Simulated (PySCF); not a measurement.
## Run report: C3H3F3O2, NMR shielding calculation

The run: NMR shielding calculation of C3H3F3O2, SMILES COC(=O)C(F)(F)F. Method and program: GIAO PBE0/pcSseg-1 NMR shielding, non-relativistic, IEF-PCM chloroform (PySCF 2.14.0).

The geometry comes from this level: PBE0-D3(BJ)/def2-SVP. Figures and captions count atoms from 1; the log counts them from 0 in places.

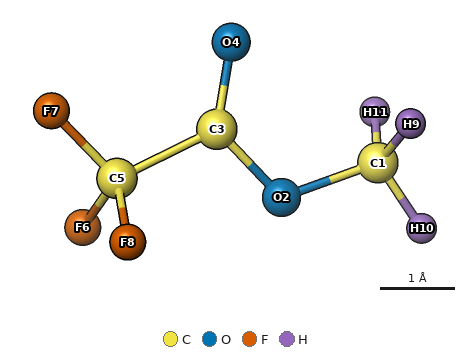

*The input geometry (ball-and-stick view, seen at a tilt; atoms are numbered from 1 in the order of the input).*

### Input file
```
{"job": {"xc": "PBE0", "basis": "pcSseg-1", "solvent": "chloroform", "kind": "nmr", "pop": true}, "charge": 0, "multiplicity": 1}
C     -1.889614     0.098520     0.057656
O     -0.549046     0.494465     0.319148
C      0.363794    -0.454991     0.221955
O      0.174092    -1.599369    -0.065933
C      1.752903     0.125580     0.545216
F      2.050209     1.114705    -0.293926
F      2.675340    -0.813008     0.440189
F      1.771869     0.607195     1.785552
H     -2.197120    -0.698840     0.749531
H     -2.505646     0.992103     0.204302
H     -1.987177    -0.270646    -0.973614
```

The first line tells a small driver script what to run in PySCF; the rest is the geometry in Å.

Run on 1 CPU thread, shared host.

Launched with:
```bash
OMP_NUM_THREADS=1 python <driver script> task.json out
```

### Log
```
coarse grid: 10552 points
cycle   1  E = -565.1566357272  dE =  1.538e+00  |g| = 1.204e+00  |ddm| = 2.964e+00
cycle   2  E = -564.6287091750  dE =  5.279e-01  |g| = 2.146e+00  |ddm| = 1.756e+00
cycle   3  E = -565.3957654498  dE = -7.671e-01  |g| = 2.648e-01  |ddm| = 1.257e+00
cycle   4  E = -565.4056264308  dE = -9.861e-03  |g| = 1.273e-01  |ddm| = 2.084e-01
cycle   5  E = -565.4083290928  dE = -2.703e-03  |g| = 1.672e-02  |ddm| = 6.808e-02
cycle   6  E = -565.4083745611  dE = -4.547e-05  |g| = 6.758e-03  |ddm| = 1.186e-02
cycle   7  E = -565.4083821621  dE = -7.601e-06  |g| = 1.395e-03  |ddm| = 3.505e-03
final grid: 106968 points
cycle   8  E = -565.4931929178  dE = -2.543e-05  |g| = 1.240e-02  |ddm| = 1.953e-02
cycle   9  E = -565.4931577891  dE =  3.513e-05  |g| = 1.899e-02  |ddm| = 1.581e-02
cycle  10  E = -565.4932187946  dE = -6.101e-05  |g| = 1.962e-03  |ddm| = 9.870e-03
cycle  11  E = -565.4932194722  dE = -6.775e-07  |g| = 3.867e-04  |ddm| = 1.154e-03
cycle  12  E = -565.4932194939  dE = -2.168e-08  |g| = 1.619e-04  |ddm| = 2.975e-04
cycle  13  E = -565.4932194994  dE = -5.493e-09  |g| = 1.560e-05  |ddm| = 1.046e-04
cycle  14  E = -565.4932194994  dE = -4.570e-11  |g| = 5.473e-06  |ddm| = 1.440e-05
```

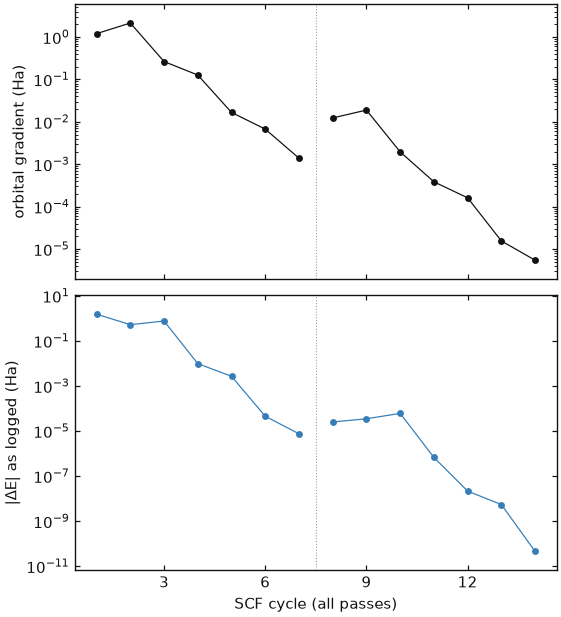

*Convergence of the self-consistent field: orbital gradient and size of the energy change against the SCF cycle. The dotted line marks the change from a coarse to the final integration grid.*

The first 7 cycles use a coarse grid, the final grid takes over at cycle 8, and the field converges after 14 cycles in all.

```
converged SCF energy = -565.4932194994

GIAO shielding tensors (ppm)
atom      isotropic    diamagn.    paramagn.     s11        s22        s33       span
  0 C      130.144     244.995    -114.851     98.458    113.899    178.075     79.617
  1 O      143.719     401.419    -257.700    -51.399    226.707    255.849    307.249
  2 C       19.485     253.400    -233.915    -79.552     68.780     69.228    148.780
  3 O      -89.043     402.318    -491.361   -347.866   -251.001    331.738    679.604
  4 C       64.914     241.803    -176.889     48.833     63.503     82.407     33.574
  5 F      263.401     473.039    -209.638    184.494    256.791    348.917    164.423
  6 F      273.083     468.081    -194.998    200.368    274.854    344.027    143.659
  7 F      262.883     471.511    -208.629    183.924    256.316    348.407    164.483
  8 H       27.293      28.380      -1.087     23.645     25.063     33.171      9.526
  9 H       27.209      27.846      -0.637     23.371     25.623     32.633      9.262
 10 H       27.317      28.951      -1.634     23.628     25.059     33.265      9.637
```

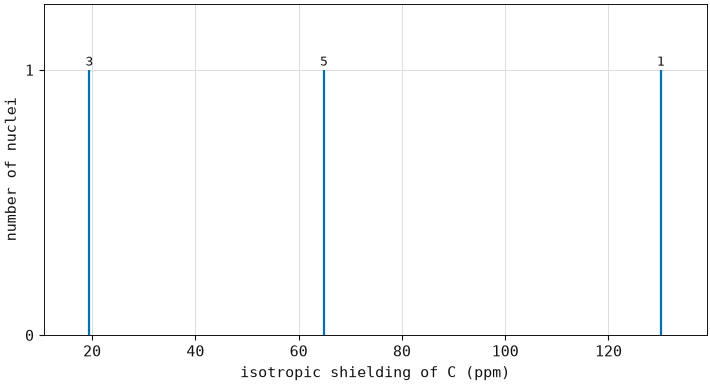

*Isotropic shieldings of the carbon nuclei in this fixed geometry, labelled by atom number; shielding grows to the right, so chemical shift grows to the left.*

The least shielded is C3 (19.5 ppm), the most shielded C1 (130.1 ppm).

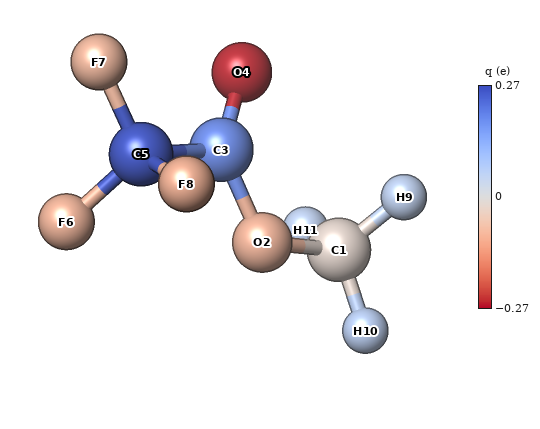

*Hirshfeld charges, as the colour of each atom (ball-and-stick view, seen at a tilt; atoms are numbered from 1 in the order of the input).*

By element: C −0.02 to +0.25, O −0.25 to −0.09, F −0.09 to −0.08 and H +0.06 to +0.07 e.

### Key numbers

| quantity | value |
| --- | --- |
| outcome | converged |
| total energy | −565.493219 hartree |
| HOMO | −9.04 eV |
| LUMO | −0.82 eV |
| dipole moment | 3.31 D |
| isotropic shielding, C | 19.5 to 130.1 ppm |
| isotropic shielding, O | −89.0 to 143.7 ppm |
| isotropic shielding, F | 262.9 to 273.1 ppm |
| isotropic shielding, H | 27.2 to 27.3 ppm |
| wall time | 14 s |
| peak memory | 0.92 GiB |

Hardware: one thread of Intel Xeon Platinum 8488C. The machine was shared with other jobs.
